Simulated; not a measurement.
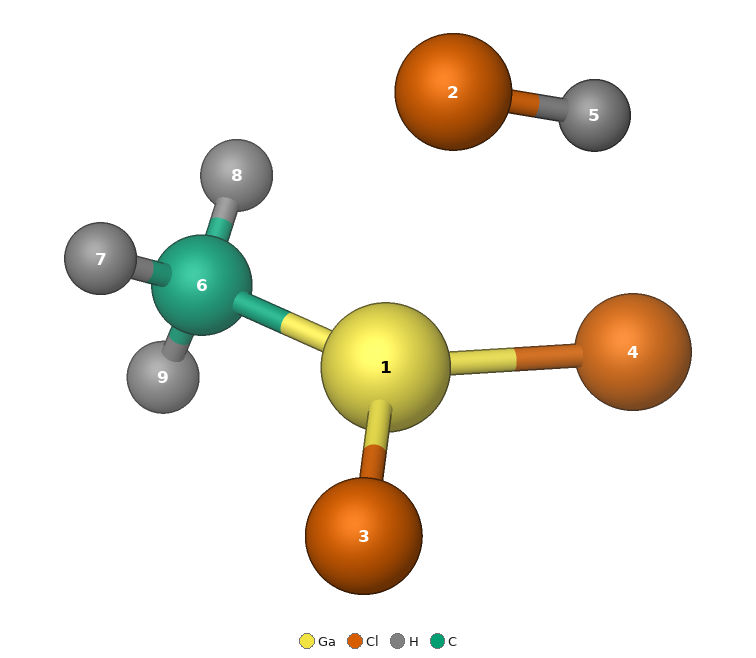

The atoms are numbered. The computed structure is the end point of a PBE0-D4/def2-TZVP optimisation.

Estimate the angles Cl3–Ga1–Cl4, Cl3–Ga1–C6, Cl4–Ga1–C6, Ga1–C6–H7, Ga1–C6–H8, Ga1–C6–H9.

| angle | degrees |
| --- | --- |
| Cl3–Ga1–Cl4 | 112.5 |
| Cl3–Ga1–C6 | 123.8 |
| Cl4–Ga1–C6 | 121.5 |
| Ga1–C6–H7 | 110.0 |
| Ga1–C6–H8 | 110.1 |
| Ga1–C6–H9 | 109.3 |

Timing: a run of the PBE0-D4/def2-TZVP calculation behind this (9 atoms in its input) needed 99 s of wall time on 8 threads of Arm Neoverse V2. The host was shared, so the time is rough. The program was a development build.
